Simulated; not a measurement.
# 1T-MnO2 monolayer in a perpendicular field, part 2 of 2

Aim: how the 1T-MnO2 monolayer screens a field along its normal, and what the field does to its bands. A positive field points along +c.

Plane-wave DFT, PBE-D3(BJ), built-in PAW.

So far. Step 2 (Relaxing the slab): The lattice constant a goes from 2.784 to 2.867 Å.

## 3. Atoms held, field 0

A sawtooth potential applies the field, turning back in the middle of the vacuum. With the dipole correction the typed value is the field outside the slab. The induced dipole is small, so the SCF threshold is tight.

The cell differs from the one that the last finished run ended in (c 35.241 → 19.917 Å).

The input, input.yaml:

```yaml
crystal:
  lattice:
    - [2.8668472039, 0.0, 0.0]
    - [-1.4334236019, 2.4827625073, 0.0]
    - [0.0, 0.0, 19.9172139785]
  atoms:
    - { symbol: O, position: [0.6666666667, 0.3333333333, 0.4518704277], spin: 0.05 }
    - { symbol: Mn, position: [0.0, 0.0, 0.5], spin: 2.51 }
    - { symbol: O, position: [0.3333333333, 0.6666666667, 0.5481295723], spin: 0.05 }
magnetization:
  spin_polarized: true
kpoints:
  mp_grid: { grid: [18, 18, 1] }
  band_path:
    path: [[0, 0, 0], [0.5, 0, 0], [0.33333333, 0.33333333, 0], [0, 0, 0]]
    npoints: 16
hamiltonian:
  xc: pbe
  dispersion: d3bj
scf:
  occupations: { method: fermi_dirac, width: 0.02585 }
  convergence: { dr2_threshold: 1.0e-10 }
efield:
  axis: 3
  dipole_correction: true
  ramp_position: 0.97
  ramp_width: 0.06
  amplitude: 0
output:
  dos: { projected: true, e_range: [-6, 5] }
  write_potential: true
  write_density: true
  volumetric_format: npy
  elf: true
```

Command:

```
$ dft run input.yaml --threads 2 --pin off --max-ram 3072MiB --backend cpu --events-out ev --progress --plain --runs-dir out
```

Numbers of over 12 decimals in the logs are rounded to 6 here.

Log:

```text
[...]
Crystal: 3 atoms, lattice volume = 141.765 Å³
Basis set: ecut = 420 eV, 2779 PW (Γ)
Bands: 19, of which v1, the nominal top of the filled ones, is band 14 counted from 1 (13 counted from 0)
Symmetry: 6 space group operations
k-points: 37 of 324 (time reversal used)
[...]
Starting moments: Σ|m| = 2.61 μB on 3 of 3 sites
[...]
SCF iter   1: F=—  HF=-5028.974548 eV  |F-HF|=—  |Δ(HF+E_count)|=         —  Δρ=4.32e-2 (↑3.21e-2 ↓4.32e-2)  dr2=5.06e0  dr2_m=6.06e-1  M=3.000 μB ∫|m|=3.013 μB  β_m=1.00  ethr=3.10e-3  p=0.000 e·Å  D=1.24e-13 V/Å  ΔV_dip=-0.00 eV  dr2_dipole=1.46e-8  V_vac-E_F(+/−)=5.71/5.71 eV  ⟨swp⟩=8.2  Hψ=8329  notcnv=0
[...]
efield: sawtooth ramp at fractional position 0.9700 (set: `efield.ramp_position`, or a place that a band, a saddle search or an elastic batch's reference lends), width 0.0600; the density the first Hamiltonian is built on has a dipole p = 0.000 e·Å; the dipole correction subtracts the counter field D = 1.24e-13 V/Å, which shifts the + side's vacuum level by -0.00 eV against the − side's; the planar-averaged density in the ramp window peaks in size at 1.2e-6 e/Å³
[...]
SCF iter   2: F=—  HF=-5031.848386 eV  |F-HF|=—  |Δ(HF+E_count)|=    2.87e0  Δρ=1.24e-2 (↑1.24e-2 ↓9.58e-3)  dr2=3.17e-1  dr2_m=3.91e-2  M=3.000 μB ∫|m|=3.045 μB  β_m=1.00  ethr=3.10e-3  p=-0.000 e·Å  D=-5.79e-5 V/Å  ΔV_dip=0.00 eV  dr2_dipole=1.45e-8  V_vac-E_F(+/−)=7.00/7.00 eV  ⟨swp⟩=3.7  Hψ=3905  notcnv=0  defer=70  κ⁻¹=1.0e0(r=1)
density mixer auto → broyden: gapped, with few screened modes (density of states about μ 0.38 of a free-electron gas's, 12 screened modes)
SCF iter   3: F=—  HF=-5032.929317 eV  |F-HF|=—  |Δ(HF+E_count)|=    1.08e0  Δρ=6.59e-3 (↑6.59e-3 ↓6.39e-3)  dr2=1.24e-1  dr2_m=5.92e-4  M=3.000 μB ∫|m|=3.043 μB  β_m=1.00  ethr=1.17e-3  p=0.000 e·Å  D=3.34e-6 V/Å  ΔV_dip=-0.00 eV  dr2_dipole=1.47e-9  V_vac-E_F(+/−)=6.80/6.80 eV  ⟨swp⟩=3.0  Hψ=2742  notcnv=0  defer=70  κ⁻¹=2.6e-2(r=2)
[...]
SCF iter  17: F=-5033.971070 eV  HF=-5033.971070 eV  |F-HF|=2.27e-11  |Δ(HF+E_count)|=  9.09e-12  Δρ=2.41e-8 (↑1.71e-8 ↓2.41e-8)  dr2=2.21e-12  dr2_m=2.93e-14  M=3.000 μB ∫|m|=3.041 μB  ethr=1.00e-12  p=-0.000 e·Å  D=-8.49e-10 V/Å  ΔV_dip=0.00 eV  dr2_dipole=2.62e-16  V_vac-E_F(+/−)=7.14/7.14 eV  ⟨swp⟩=6.4  Hψ=5568  notcnv=0
SCF 1 converged in 17 iterations: F = -5033.971070 eV  dr2 = 2.21e-12
[...]
this state was not tested for a lower state beside it, because the mixer in use, unlike msr1, does not test its closes by its own steps (another_mixer; see scf.mixing.algorithm and scf.lower_state_search)
NSCF: frozen V_eff on 49 k-points
efield: sawtooth ramp at fractional position 0.9700 (kept from the solve that this one continues, or follows in the run), width 0.0600; the density the first Hamiltonian is built on has a dipole p = -0.000 e·Å; the dipole correction subtracts the counter field D = -8.49e-10 V/Å, which shifts the + side's vacuum level by +0.00 eV against the − side's; the planar-averaged density in the ramp window peaks in size at 1.3e-6 e/Å³
SCF converged after 17 iterations
Magnetization: 3.0000 μB (15.0000 up, 12.0000 down)
Absolute magnetization: 3.0421 μB (∫|ρ↑−ρ↓|, with the PAW one-centre terms)
[...]
Per-site moments (μB) at R_I (Å): [(0.046185, 0.789001), (2.507150, 0.789001), (0.046185, 0.789001)]
Free energy (F): -5033.971070 eV
[...]
Internal energy: -5033.971070 eV  (E = F + TS)
E sigma→0 (E₀):  -5033.971070 eV
Fermi energy:    -3.597664 eV
Dipole field:    D = 0.000000 V/Å  (p = 0.000000 e·Å, saw-weighted, corrected)
Work function:   Φ+ = 7.1402 eV   Φ− = 7.1402 eV
Levels:          The Fermi level and band energies are counted from a zero that moves with the ramp; work functions are not
[...]
--- Band table (eV; the first three rows and the last of 74) ---
  k-point 0 ↑: bands = [... 10 lower, -6.3448, -5.7679, -5.3608, -5.3608, -4.2198, -1.0905, -1.0905, 2.6264, ... 1 higher]
  k-point 1 ↑: bands = [... 10 lower, -6.4626, -5.6860, -5.3888, -5.2634, -4.1968, -1.1979, -1.1147, 2.7284, ... 1 higher]
  k-point 2 ↑: bands = [... 10 lower, -6.7134, -5.5513, -5.3770, -5.0769, -4.1691, -1.4806, -1.1777, 3.0181, ... 1 higher]
  k-point 36 ↓: bands = [... 10 lower, -6.7158, -6.6802, -2.7194, -1.9258, -1.9258, -0.4457, -0.4457, 9.6491, ... 1 higher]
```

Elapsed: 19 s, on 2 threads of Intel Xeon Platinum 8375C at 2.90GHz (Ice Lake), shared host; peak memory 0.57 GiB.

This step gave:

| Item | Value |
| --- | --- |
| gap on the k-mesh | 1.086 eV |
| dipole along the normal | 1.96e-8 e·Å |
| gap along the path | 1.086 eV |
| ionisation energy, upper face | 7.711 eV |
| electron affinity, upper face | 6.626 eV |
| gap, the smaller of path and mesh | 1.086 eV |

Running mean over a fixed 2.5 Å (it still follows the layers) of the planar mean; the ramp of the sawtooth is left out. Table of electron's electrostatic potential energy less the Fermi level by z:

```
z (Å)  electron's electrostatic potential energy less the Fermi level (eV)
    3                                                                 7.14
    4                                                                 7.14
    5                                                                 7.14
    6                                                                 7.13
    7                                                                 6.94
    8                                                                 2.85
    9                                                                -5.53
   10                                                                -10.7
   11                                                                -4.82
   12                                                                 3.42
   13                                                                 7.00
   14                                                                 7.14
   15                                                                 7.14
   16                                                                 7.14
   17                                                                 7.14
```

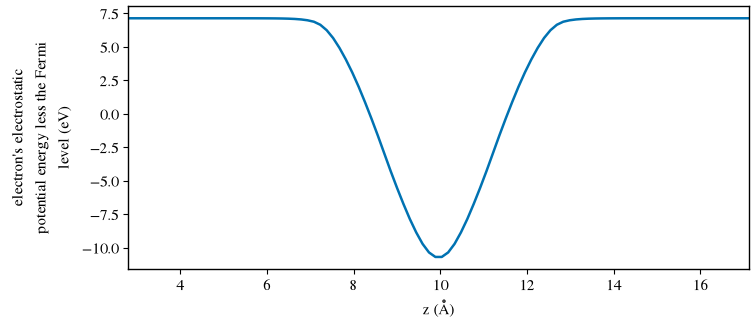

Electron's electrostatic potential energy less the Fermi level against z.

The density of states has structure finer than the step of the table below, so its rows give means over 0.5 eV, whole bins alone (the curve runs from -6 to 2.49 eV). Peaks (eV: height): total -5.59: 5.17, -3.66: 4.72, -1.95: 6.25, -1.48: 5.56, 1.39: 7.83, 1.64: 7.61, 1.72: 12.1; up -5.72: 2.78, -1.95: 5.51, -1.62: 3.61, 1.55: 2.51, 1.72: 6.89, 1.77: 5.68, 2.27: 2.82; down -5.59: 3.61, -3.66: 3.66, -1.48: 3.94, 0.95: 4.46, 1.39: 7.41, 1.64: 5.94, 1.72: 5.25.

Density of states against energy, zero at the Fermi level of the run, which the smearing sets inside the gap; means over each step; values in states/eV a cell:

```
energy (eV)  total     up   down
       -5.5   3.21   1.42   1.79
       -5.0   2.85   1.03   1.82
       -4.5   2.89   1.50   1.40
       -4.0   2.04   1.55  0.486
       -3.5   2.79  0.816   1.97
       -3.0   1.73  0.543   1.19
       -2.5   1.75  0.949  0.798
       -2.0   3.30   2.40  0.902
       -1.5   2.88   2.05  0.834
       -1.0   1.80   1.80      0
       -0.5  0.321  0.321      0
        0.0      0      0      0
        0.5  0.170      0  0.170
        1.0   2.18      0   2.18
        1.5   4.71   1.65   3.06
        2.0   2.55   1.85  0.707
```

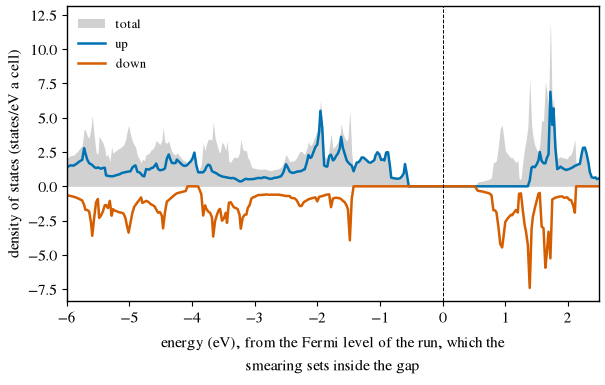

Density of states, plotted against energy. Down spins are drawn negative.

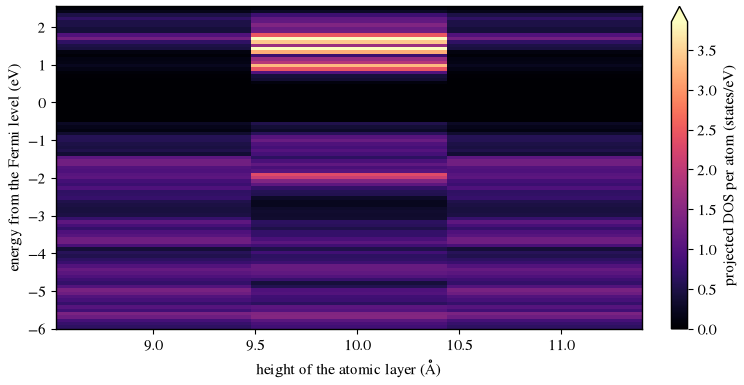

Projected DOS per atom over height of the atomic layer and energy from the Fermi level. Layers: O Mn O from below.

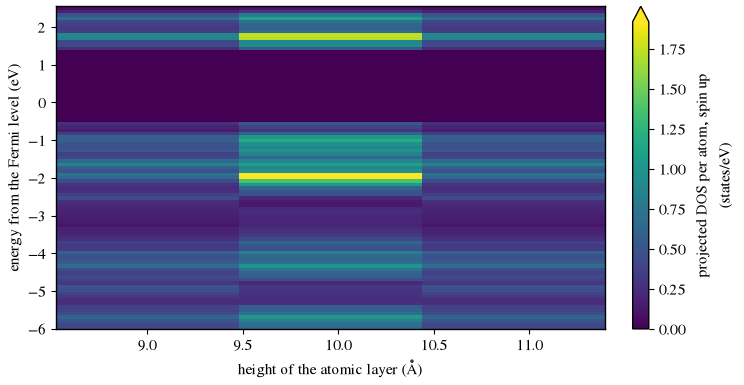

Projected DOS per atom, spin up over height of the atomic layer and energy from the Fermi level. Layers: O Mn O from below.

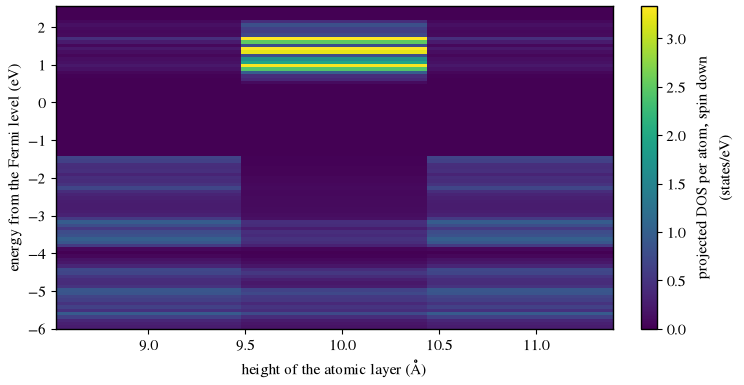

Projected DOS per atom, spin down over height of the atomic layer and energy from the Fermi level. Layers: O Mn O from below.

Deep bands are left out, so band numbers here count from the lowest band kept and differ from the log's. The electronic bands at the labelled points (eV, zero at the Fermi level of the run, which the smearing sets inside the gap; # counts the bands kept):

```
point  up #7  up #8  up #9  up #10  down #6  down #7  down #8  down #9
    Γ  -1.76  -1.76  -0.62    2.51    -1.70     0.51     0.51     2.12
    M  -2.21  -2.15  -1.41    1.78    -2.27     0.78     1.27     1.57
    K  -2.53  -1.16  -1.16    1.72    -3.08     0.88     1.67     1.67
    Γ  -1.76  -1.76  -0.62    2.51    -1.70     0.51     0.51     2.12
```

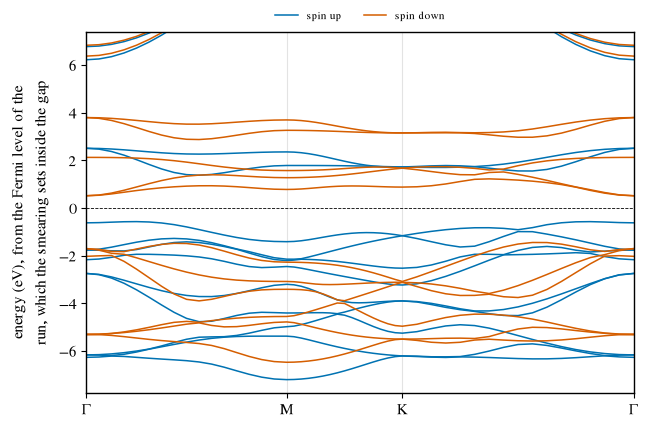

Electronic bands along the path; the two colours are the two spins.

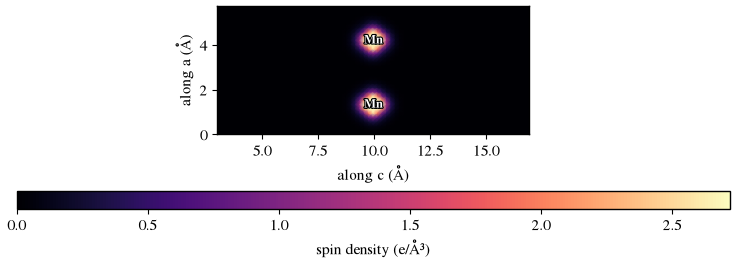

Spin density in the ca plane at fractional y = 0.000, with atoms of Mn within 0.2 Å of it. The map starts off the cell's origin, so that atoms lie inside it. The far vacuum is left out of the map.

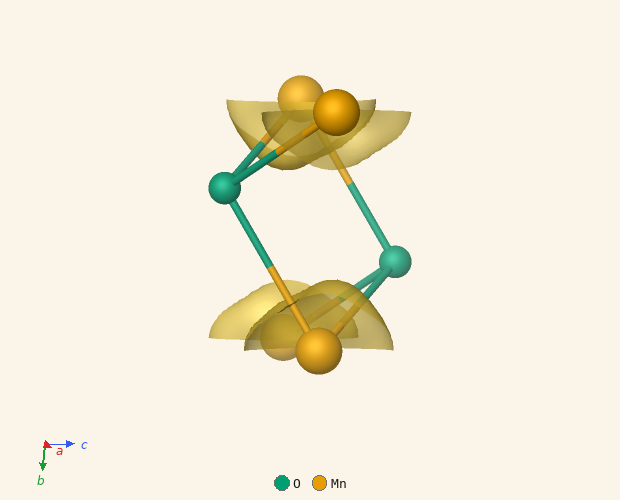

Surface of spin density = 0.53 e/Å³, which holds about 70 % of the integral of its size.

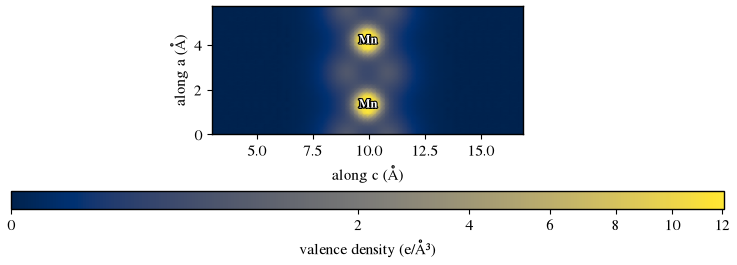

Valence density in the ca plane at fractional y = 0.000, with atoms of Mn within 0.2 Å of it. It is the smooth field of the valence electrons, not physical close to the nuclei. The map starts off the cell's origin, so that atoms lie inside it. The colour scale is stretched toward low values. The far vacuum is left out of the map.

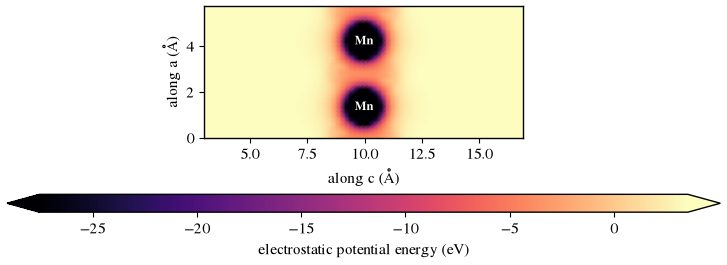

Electrostatic potential energy in the ca plane at fractional y = 0.000, with atoms of Mn within 0.2 Å of it. With pseudopotentials it is smooth inside the atoms' cores, unlike the true potential. The map starts off the cell's origin, so that atoms lie inside it. The far vacuum is left out of the map.

The gap is 1.09 eV, with the valence edge 7.71 eV and the conduction edge 6.63 eV under the upper vacuum level.

## 4. Single point, field 0.1 V/Å

Edit input.yaml of step 3 so:

```diff
@@ -27,5 +27,4 @@
   ramp_width: 0.06
-  amplitude: 0
+  amplitude: 0.1
 output:
-  dos: { projected: true, e_range: [-6, 5] }
   write_potential: true
@@ -33,2 +32 @@
   volumetric_format: npy
-  elf: true
```

Log:

```text
[...]
Crystal: 3 atoms, lattice volume = 141.765 Å³
Basis set: ecut = 420 eV, 2779 PW (Γ)
Bands: 19, of which v1, the nominal top of the filled ones, is band 14 counted from 1 (13 counted from 0)
Symmetry: 6 space group operations
k-points: 37 of 324 (time reversal used)
[...]
Starting moments: Σ|m| = 2.61 μB on 3 of 3 sites
[...]
k-point 1 ↑: bands = [... 10 lower, -6.4628, -5.6863, -5.3891, -5.2636, -4.1970, -1.1981, -1.1149, 2.6604, ... 1 higher]
  k-point 2 ↑: bands = [... 10 lower, -6.7136, -5.5516, -5.3773, -5.0772, -4.1692, -1.4808, -1.1779, 2.9356, ... 1 higher]
  k-point 36 ↓: bands = [... 10 lower, -6.7062, -6.6804, -2.7196, -1.9277, -1.9243, -0.4470, -0.4447, 9.6251, ... 1 higher]
[key lines of the parts left out:]
SCF converged after 17 iterations
Magnetization: 3.0000 μB (15.0000 up, 12.0000 down)
Free energy (F): -5033.971667 eV
Fermi energy:    -3.597863 eV
Dipole field:    D = 0.015237 V/Å  (p = 0.011938 e·Å, saw-weighted, corrected)
```

It took 19 s on 2 threads; peak memory 0.57 GiB.

The dipole is 0.0119 e·Å, and the gap 1.086 eV.

## 5. Single point, field -0.1 V/Å

Edit input.yaml of step 4 so:

```diff
@@ -27,3 +27,3 @@
   ramp_width: 0.06
-  amplitude: 0.1
+  amplitude: -0.1
 output:
```

Log:

```text
[...]
Crystal: 3 atoms, lattice volume = 141.765 Å³
Basis set: ecut = 420 eV, 2779 PW (Γ)
Bands: 19, of which v1, the nominal top of the filled ones, is band 14 counted from 1 (13 counted from 0)
Symmetry: 6 space group operations
k-points: 37 of 324 (time reversal used)
[...]
Starting moments: Σ|m| = 2.61 μB on 3 of 3 sites
[...]
k-point 1 ↑: bands = [... 10 lower, -6.4628, -5.6863, -5.3891, -5.2636, -4.1970, -1.1981, -1.1149, 2.6604, ... 1 higher]
  k-point 2 ↑: bands = [... 10 lower, -6.7136, -5.5516, -5.3773, -5.0772, -4.1692, -1.4808, -1.1779, 2.9356, ... 1 higher]
  k-point 36 ↓: bands = [... 10 lower, -6.7062, -6.6804, -2.7196, -1.9277, -1.9243, -0.4470, -0.4447, 9.6251, ... 1 higher]
[key lines of the parts left out:]
SCF converged after 17 iterations
Magnetization: 3.0000 μB (15.0000 up, 12.0000 down)
Free energy (F): -5033.971667 eV
Fermi energy:    -3.597862 eV
Dipole field:    D = -0.015237 V/Å  (p = -0.011938 e·Å, saw-weighted, corrected)
```

Elapsed: 19 s, on 2 threads; peak memory 0.57 GiB.

The dipole is -0.0119 e·Å, and the gap 1.086 eV.

## 6. Response, atoms held

This step: plane-wave DFT, PBE-D3(BJ), built-in PAW; response to a field along the normal, atoms held.

The dipoles give the slope, and the difference of two potentials shows where the field is screened.

Numbers from this step:

* equivalent conductor thickness p/(ε₀AE): 3.035 Å
* distance between the outer atoms: 1.917 Å

The dipole of the cell by applied field:

```
applied field (V/Å)  dipole of the cell (e·Å)
            -0.1000                   -0.0119
             0.0000                    2.0e-8
             0.1000                    0.0119
```

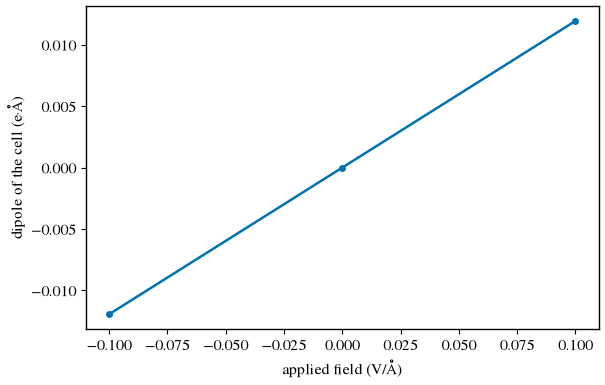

Dipole of the cell against applied field.

The total moment stays at 3 μB for applied field from -0.1 to 0.1 V/Å.

Local field over the applied field, running mean. From the potentials at -0.1 and 0.1 V/Å; running mean over 2.5 Å. The local field over applied field by z:

```
z (Å)  local field over applied field
  4.5                           1.000
  5.0                           1.000
  5.5                           0.998
  6.0                           0.993
  6.5                           0.976
  7.0                           0.926
  7.5                           0.816
  8.0                           0.659
  8.5                           0.479
  9.0                           0.306
  9.5                           0.175
 10.0                           0.133
 10.5                           0.191
 11.0                           0.334
 11.5                           0.509
 12.0                           0.687
 12.5                           0.838
 13.0                           0.938
 13.5                           0.980
 14.0                           0.994
 14.5                           0.998
 15.0                           1.000
 15.5                           1.000
```

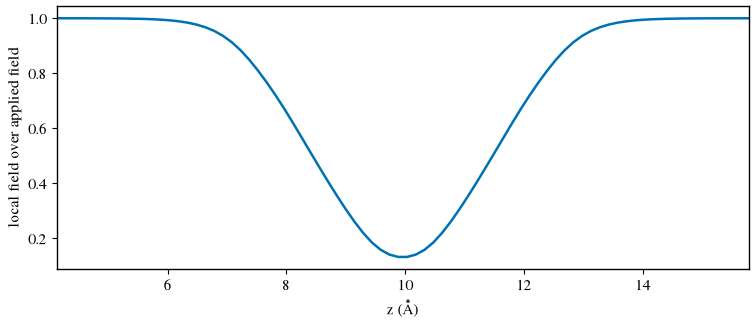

Local field over applied field, plotted against z.

Electrons, planar mean, per unit field. Induced electron density against z:

```
z (Å)  induced electron density (e/Å³ per V/Å)
  4.5                                   4.3e-7
  5.0                                   1.6e-6
  5.5                                   6.5e-6
  6.0                                   2.5e-5
  6.5                                   9.2e-5
  7.0                                   3.3e-4
  7.5                                  0.00103
  8.0                                  0.00272
  8.5                                  0.00367
  9.0                                  0.00197
  9.5                                   5.1e-4
 10.0                                  -4.8e-5
 10.5                                  -8.9e-4
 11.0                                 -0.00196
 11.5                                 -0.00389
 12.0                                 -0.00238
 12.5                                  -8.6e-4
 13.0                                  -2.6e-4
 13.5                                  -7.6e-5
 14.0                                  -2.0e-5
 14.5                                  -5.1e-6
 15.0                                  -1.3e-6
 15.5                                  -3.1e-7
```

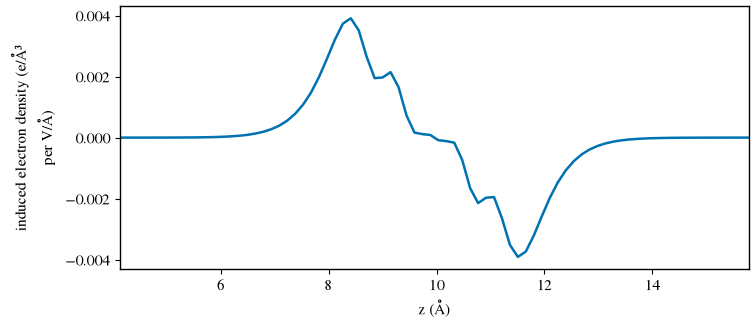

Induced electron density, plotted against z.

By hand: between -0.1 and 0.1 V/Å the dipole changes by 0.02388 e·Å, a slope of 0.1194 e·Å²/V. A perfect conductor of thickness t has p = ε₀AEt, so t = 180.95 × 0.1194 / 7.118 = 3.03 Å (e/ε₀ = 180.95 V·Å, A in Å²).

The induced dipole is that of a conductor 3.03 Å thick.

## 7. Results

```
gap without field                          : 1.09 eV
ionisation energy, upper face              : 7.71 eV
electron affinity, upper face              : 6.63 eV
equivalent conductor thickness, atoms held : 3.03 Å
```

In words: The induced dipole equals that of a perfect conductor 3.03 Å thick, while the outer atoms lie 1.92 Å apart; an out-of-plane ε follows only once a thickness t is chosen, by 1 − 1/ε = 3.03 Å / t. The gap stays within 0.01 eV of 1.09 eV over the fields run, up to 0.1 V/Å in size. Semilocal functionals give gaps that are too small, and excitons are not included. The magnetic order is the one reached from the typed start; other orders were not compared.

[Logs are printed without paths, hosts, clocks, repeated set-up lines and the standing remarks that a program may print on its own settings, such as how far it seeks lower states.]

[Hosts, paths, dates, database ids (printed as entryN), source tags and the programs' standing remarks are cut or masked in the printed files.]

[Maps of the electrostatic potential energy from the program leave out the sawtooth potential of an applied field or a dipole correction, so their vacuum need not be flat; planar profiles and work functions include it.]
